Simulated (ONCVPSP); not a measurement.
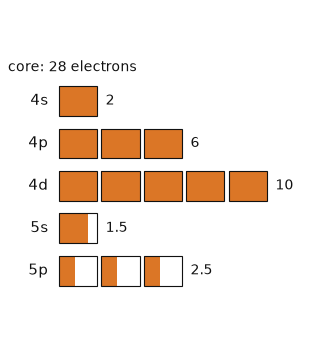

**Figure 1.** The valence shells of the reference configuration: a box for each of the 2l + 1 orbitals, shaded by the share of the shell that is filled, with the electron count at the right.

# Pseudopotential generation for Sn

Tin (Sn, Z = 50), core [Ar] 3d10, reference valence 4s2 4p6 4d10 5s1.5 5p2.5, valence charge 22. Computed at this level: ONCV potential, PBE, scalar-relativistic, made with ONCVPSP 4.0.1.

## Input
```
# ATOM AND REFERENCE CONFIGURATION
# atsym  z   nc   nv     iexc    psfile
  Sn 50.00    6    5        4      upf
#
#   n    l    f
    1    0    2.00
    2    0    2.00
    2    1    6.00
    3    0    2.00
    3    1    6.00
    3    2   10.00
    4    0    2.00
    4    1    6.00
    4    2   10.00
    5    0    1.50
    5    1    2.50
#
# PSEUDOPOTENTIAL AND OPTIMIZATION
# lmax
    2
#
#   l,   rc,      ep,       ncon, nbas, qcut
    0    1.55    0.00    3    6    7.60
    1    1.20    0.00    4    9   12.50
    2    1.50    0.00    3    8   10.30
#
# LOCAL POTENTIAL
# lloc, lpopt,  rc(5),   dvloc0
    4    5    0.90   -1.00
#
# VANDERBILT-KLEINMAN-BYLANDER PROJECTORs
# l, nproj, debl
    0    2    1.10
    1    2    2.20
    2    2    0.70
#
# MODEL CORE CHARGE
# icmod, fcfact, rcfact
    0    0.00    0.00
#
# LOG DERIVATIVE ANALYSIS
# epsh1, epsh2, depsh
   -6.00    5.00    0.04
#
# OUTPUT GRID
# rlmax, drl
    6.00    0.01
#
# TEST CONFIGURATIONS
# ncnf
    4
# nvcnf
#   n    l    f
    5
    4    0    2.00
    4    1    6.00
    4    2   10.00
    5    0    2.00
    5    1    2.00
#
    5
    4    0    2.00
    4    1    6.00
    4    2   10.00
    5    0    2.00
    5    1    1.00
#
    5
    4    0    2.00
    4    1    6.00
    4    2   10.00
    5    0    2.00
    5    1    0.00
#
    5
    4    0    2.00
    4    1    6.00
    4    2   10.00
    5    0    0.00
    5    1    0.00
#
```

Hardware: 1 CPU thread, shared host.

Launched with:
```bash
oncvpsp.x < Sn.dat > Sn.out
```

## Log (extracts)
```
ONCVPSP  (Optimized Norm-Conservinng Vanderbilt PSeudopotential)
scalar-relativistic version 4.0.1

#   n    l    f        energy (Ha)
    1    0    2.00    -1.0662838E+03
    2    0    2.00    -1.6099446E+02
    2    1    6.00    -1.4452498E+02
    3    0    2.00    -3.1091173E+01
    3    1    6.00    -2.5709623E+01
    3    2   10.00    -1.7426775E+01
    4    0    2.00    -4.9508014E+00
    4    1    6.00    -3.3252771E+00
    4    2   10.00    -9.7725551E-01
    5    0    1.50    -4.0401640E-01
    5    1    2.50    -1.4749782E-01

Reference configufation results
  iterations    25
  all-electron total energy (Ha)   -6.17707517D+03

Begin loop to  construct optimized pseudo wave functions
and semi-local pseudopoentials for all angular momenta

Calculating optimized projector #   1

 for l=   0

    Fraction of norm inside rc  0.985427
    Optimizing pswf for qcut=   7.61 a_B^-1,  ecut=  28.98 Ha
    Residual kinetic energy error=  4.56D-06 Ha

    Energy error per electron        Cutoff
         Ha          eV             Ha
         0.01000     0.27211        8.78
         0.00100     0.02721       16.27
         0.00010     0.00272       22.56
         0.00001     0.00027       27.01

Calculating optimized projector #   2

 for l=   0

    Fraction of norm inside rc  0.137639
    Optimizing pswf for qcut=   7.61 a_B^-1,  ecut=  28.98 Ha
    Residual kinetic energy error=  1.21D-05 Ha

    Energy error per electron        Cutoff
         Ha          eV             Ha
         0.01000     0.27211        7.88
         0.00100     0.02721       19.04
         0.00010     0.00272       24.89
         0.00001     0.00027       30.80

Calculating optimized projector #   1

 for l=   1

    Fraction of norm inside rc  0.851918
    Optimizing pswf for qcut=  12.50 a_B^-1,  ecut=  78.06 Ha
    Residual kinetic energy error=  1.98D-07 Ha

    Energy error per electron        Cutoff
         Ha          eV             Ha
         0.01000     0.27211       37.45
         0.00100     0.02721       51.06
         0.00010     0.00272       60.42
         0.00001     0.00027       67.88

Calculating optimized projector #   2

 for l=   1

    Fraction of norm inside rc  0.028135
    Optimizing pswf for qcut=  12.50 a_B^-1,  ecut=  78.06 Ha
    Residual kinetic energy error=  6.52D-08 Ha

    Energy error per electron        Cutoff
         Ha          eV             Ha
         0.01000     0.27211       14.07
         0.00100     0.02721       39.51
         0.00010     0.00272       53.40
         0.00001     0.00027       63.09

WARNING wellstate: negative energy specified for n= 5 l=  2
WARNING scattering state with energy  0.25000000
WARNING will be used for the first projector

   Wellstate for l =  2  n =  5
     eigenvalue =   0.2500
     asymptotic potential =   0.7500
     half-point radius =  5.7536

Calculating optimized projector #   1

 for l=   2

    Fraction of norm inside rc  0.832855
    Optimizing pswf for qcut=  10.29 a_B^-1,  ecut=  52.97 Ha
    Residual kinetic energy error=  3.42D-07 Ha

    Energy error per electron        Cutoff
         Ha          eV             Ha
         0.01000     0.27211       30.37
         0.00100     0.02721       37.28
         0.00010     0.00272       42.79
         0.00001     0.00027       47.01

Calculating optimized projector #   2

 for l=   2

    Fraction of norm inside rc  0.036372
    Optimizing pswf for qcut=  10.29 a_B^-1,  ecut=  52.97 Ha
    Residual kinetic energy error=  6.30D-08 Ha

    Energy error per electron        Cutoff
         Ha          eV             Ha
         0.01000     0.27211       22.22
         0.00100     0.02721       31.01
         0.00010     0.00272       38.16
         0.00001     0.00027       43.91

Construct Vanderbilt / Kleinmman-Bylander projectors

B matrix Hermiticity error, ll=   0
   1   2    8.3060E-04

  Orthonormal projector coefficients  1.8209E+01  2.8873E+00

B matrix Hermiticity error, ll=   1
   1   2    3.9827E-04

  Orthonormal projector coefficients  1.6752E+01  2.5474E+00

B matrix Hermiticity error, ll=   2
   1   2    1.1182E-04

  Orthonormal projector coefficients  5.3651E+00 -3.7985E+00

Pseudoatom total energy -213.941596

Diagnostic tests using Vanderbilt-Kleinman-Bylander pseudopotentials
  1 or more projectors used as specified by nproj input data

   l    rcore       rmatch      e in        delta e   norm test  slope test

   0   1.5515489   1.5986573  -4.9508014   0.0000086   1.0002829   1.0002485
   0   1.5515489   1.5986573  -0.4040164   0.0000125   1.0000594   1.0000016

   1   1.2068416   1.2434840  -3.3252771  -0.0000138   1.0002333   1.0002564
   1   1.2068416   1.2434840  -0.1474978   0.0000117   1.0001216   1.0001045

   2   1.5058287   1.5515489  -0.9772555  -0.0000413   1.0001707   1.0001654
   2   1.5058287   1.5515489   0.2500000  -0.0000428   1.0003207   1.0003207

 Testing for bound ghosts
   n   l    E NL Schr. Eq   E Basis Diag.   E Cutoff

   1   0       -4.950793       -4.950758     53.95
   2   0       -0.404004       -0.379865     53.95

   2   1       -3.325291       -3.325272    272.01
   3   1       -0.147486        0.118658    272.01

   3   2       -0.977297       -0.977102    152.31

 Testing for highly-localized positive-energy ghosts
       l    <radius>/rc     E Basis Diag.   E Cutoff

       0        0.508954        3.675700     53.95  WARNING - GHOST(+)

Test configuration 0

   n   l     f        eae           eps        diff
   1   0  2.0000-1066.28380733
   2   0  2.0000 -160.99446439
   2   1  6.0000 -144.52497931
   3   0  2.0000  -31.09117345
   3   1  6.0000  -25.70962314
   3   2 10.0000  -17.42677545
   4   0  2.0000   -4.95080142   -4.95079283    8.59D-06
   4   1  6.0000   -3.32527714   -3.32529098   -1.38D-05
   4   2 10.0000   -0.97725551   -0.97729678   -4.13D-05
   5   0  1.5000   -0.40401640   -0.40400388    1.25D-05
   5   1  2.5000   -0.14749782   -0.14748608    1.17D-05

    Total energies and differences
      AE_ref= -6.17707517D+03  AE_tst= -6.17707517D+03  dif=  0.00D+00
      PS_ref= -2.13941596D+02  PS_tst= -2.13941596D+02  dif= -1.65D-12
      PSP excitation error=  1.65D-12

Test configuration 1

   n   l     f        eae           eps        diff
   1   0  2.0000-1066.25467375
   2   0  2.0000 -160.96597558
   2   1  6.0000 -144.49652697
   3   0  2.0000  -31.06233310
   3   1  6.0000  -25.68079503
   3   2 10.0000  -17.39799707
   4   0  2.0000   -4.92185075   -4.92131481    5.36D-04
   4   1  6.0000   -3.29642165   -3.29621973    2.02D-04
   4   2 10.0000   -0.94956597   -0.94959994   -3.40D-05
   5   0  2.0000   -0.38767815   -0.38764522    3.29D-05
   5   1  2.0000   -0.13576403   -0.13575163    1.24D-05

    Total energies and differences
      AE_ref= -6.17707517D+03  AE_tst= -6.17720227D+03  dif= -1.27D-01
      PS_ref= -2.13941596D+02  PS_tst= -2.14068712D+02  dif= -1.27D-01
      PSP excitation error=  8.30D-06

Test configuration 2

   n   l     f        eae           eps        diff
   1   0  2.0000-1066.55068153
   2   0  2.0000 -161.26053810
   2   1  6.0000 -144.79125816
   3   0  2.0000  -31.35649982
   3   1  6.0000  -25.97497354
   3   2 10.0000  -17.69213282
   4   0  2.0000   -5.21546190   -5.21492010    5.42D-04
   4   1  6.0000   -3.59004514   -3.58977843    2.67D-04
   4   2 10.0000   -1.24234697   -1.24235610   -9.13D-06
   5   0  2.0000   -0.65457098   -0.65452496    4.60D-05
   5   1  1.0000   -0.37688501   -0.37685264    3.24D-05

    Total energies and differences
      AE_ref= -6.17707517D+03  AE_tst= -6.17694963D+03  dif=  1.26D-01
      PS_ref= -2.13941596D+02  PS_tst= -2.13816031D+02  dif=  1.26D-01
      PSP excitation error= -2.99D-05

Test configuration 3

   n   l     f        eae           eps        diff
   1   0  2.0000-1066.90399174
   2   0  2.0000 -161.61071842
   2   1  6.0000 -145.14177741
   3   0  2.0000  -31.70583312
   3   1  6.0000  -26.32432809
   3   2 10.0000  -18.04140377
   4   0  2.0000   -5.56333951   -5.56296031    3.79D-04
   4   1  6.0000   -3.93780369   -3.93746818    3.36D-04
   4   2 10.0000   -1.58788824   -1.58784891    3.93D-05
   5   0  2.0000   -0.95884427   -0.95879279    5.15D-05

    Total energies and differences
      AE_ref= -6.17707517D+03  AE_tst= -6.17643687D+03  dif=  6.38D-01
      PS_ref= -2.13941596D+02  PS_tst= -2.13303192D+02  dif=  6.38D-01
      PSP excitation error= -1.08D-04

Test configuration 4

   n   l     f        eae           eps        diff
   1   0  2.0000-1067.84327449
   2   0  2.0000 -162.53631386
   2   1  6.0000 -146.06820157
   3   0  2.0000  -32.62995015
   3   1  6.0000  -27.24843562
   3   2 10.0000  -18.96509006
   4   0  2.0000   -6.48002111   -6.48432314   -4.30D-03
   4   1  6.0000   -4.85240197   -4.85381083   -1.41D-03
   4   2 10.0000   -2.48741206   -2.48772143   -3.09D-04

    Total energies and differences
      AE_ref= -6.17707517D+03  AE_tst= -6.17378737D+03  dif=  3.29D+00
      PS_ref= -2.13941596D+02  PS_tst= -2.10652863D+02  dif=  3.29D+00
      PSP excitation error= -9.33D-04
```

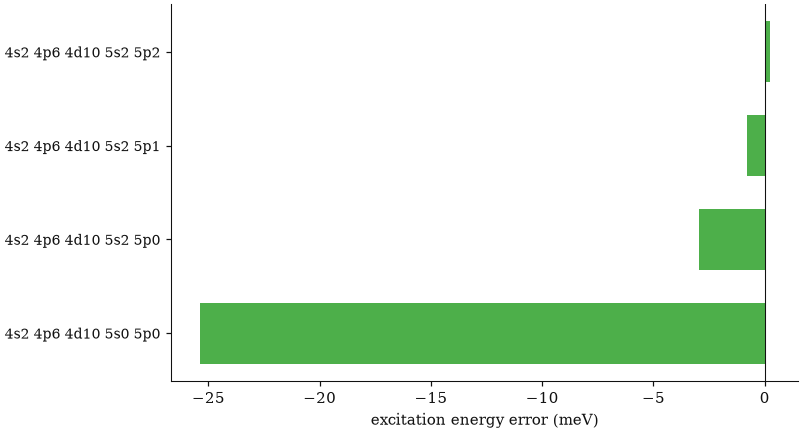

**Figure 2.** Errors, all-electron minus pseudo, of the energies of valence configurations relative to the unpolarised reference 4s2 4p6 4d10 5s1.5 5p2.5.

- Worst configuration: 4s2 4p6 4d10 5s0 5p0 (charge +4): the error is -25 meV on an all-electron energy of +89.47 eV relative to the reference, or 0.028 %.
- Errors in meV: 4s2 4p6 4d10 5s2 5p2: +0.2; 4s2 4p6 4d10 5s2 5p1: -0.8; 4s2 4p6 4d10 5s2 5p0: -2.9; 4s2 4p6 4d10 5s0 5p0: -25.
- Configurations within 10 meV and within 50 meV: 3 and 4 of 4.

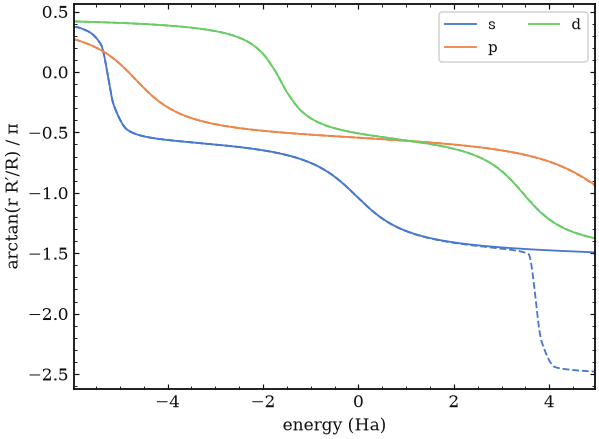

**Figure 3.** Unwrapped phase arctan(r R′/R) in units of π against energy, all-electron (solid) and pseudo (dashed); the pseudo phase is matched to the all-electron one at the reference energy. Here R(r) is the radial function. A near-vertical step is a level narrower than the spacing of the points behind the curves. Not drawn: f: not judged.

- Ghost states: Going away from the reference energies, the phases part by more than π/2 in: s at about 3.7 Ha (above its reference energy, pseudo phase lower, at the flagged ghost). Such a step is either a state that only one of the two atoms has or an ordinary level shifted in energy. The separate test gives: no bound ghost flagged; GHOST(+) flagged for s at 100.0 eV.
- Range over which the phases agree within 0.05 rad: s: up to about 3.2 Ha; p: over the whole range drawn; d: over the whole range drawn.

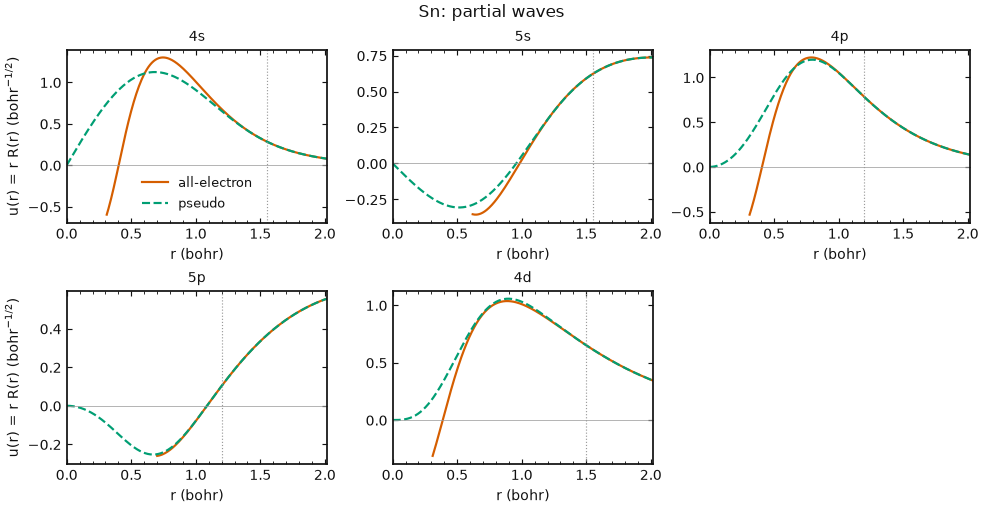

**Figure 4.** Partial waves u(r) = r R(r), all-electron (solid) and pseudo (dashed). Dotted lines mark the matching radii. The innermost oscillations of some all-electron curves aren't drawn. Pseudo-waves: 4s has no node; 5s has a node at about 1.0 bohr; 4p has no node; 5p has a node at about 1.1 bohr; 4d has no node. A node in 5s and 5p is expected, since a lower shell of the same l is also in the valence and the two must stay orthogonal.

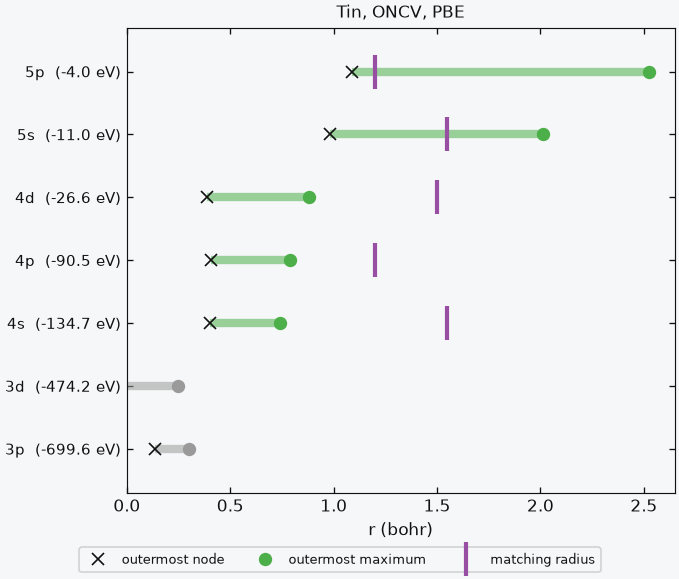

**Figure 5.** Outer shells of the all-electron reference atom: each bar runs from the outermost node (or the nucleus) to the outermost maximum of u(r); the tick is the radius chosen for the pseudo-wave. Shells without a tick have no pseudo-wave of their own. Levels, nodes and maxima are from ld1.x, scalar-relativistic.

- Radii against the shells: 4s: 1.55 bohr, outside the maximum; 4p: 1.20 bohr, outside the maximum; 4d: 1.50 bohr, outside the maximum; 5s: 1.55 bohr, between node and maximum; 5p: 1.20 bohr, between node and maximum.

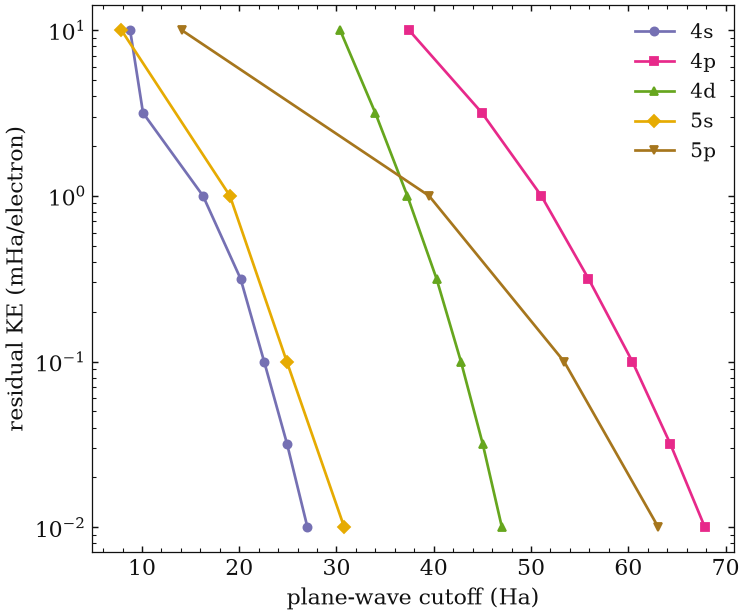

**Figure 6.** Residual kinetic energy of the pseudo-waves (the first of each channel, and further valence shells) beyond the plane-wave cutoff, as the generator prints it.

- Cutoffs for the occupied states: 51 Ha for 1 mHa and 60 Ha for 0.1 mHa per electron. The first is set by 4p.
- Cutoffs for 1 mHa per electron: 4p: 51 Ha; 5p: 40 Ha; 4d: 37 Ha; 5s: 19 Ha; 4s: 16 Ha.
- Hardest wave at 1 mHa per electron: 4p, with rc = 1.20 bohr and qcut = 12.5 1/bohr. The optimisation minimises, but can't always remove, the kinetic energy above qcut²/2 = 78.1 Ha, and a larger rc would as a rule soften the wave at some cost in transferability.

## Key numbers

- outcome: generated
- cutoffs needed: 51 Ha and 60 Ha (the cutoffs at which the residual kinetic energy of the hardest occupied pseudo-wave falls to 1 and 0.1 mHa per electron)
- ghost test: no bound ghost flagged; GHOST(+) flagged for s at 100.0 eV
- largest excitation error: -25 meV (all-electron minus pseudo) for 4s2 4p6 4d10 5s0 5p0, out of 4 test configurations
- range over which the phases arctan(r R′/R) at the test radius agree within 0.05 rad (a looser test near the poles than one of phase shifts): s: up to about 3.2 Ha; p: over the whole range computed; d: over the whole range computed; f: not judged, local potential alone
- wall time: 4.3 s

## Notes

Warnings of the program, in the generation or the tests: wellstate: negative energy specified for n= 5 l= 2.
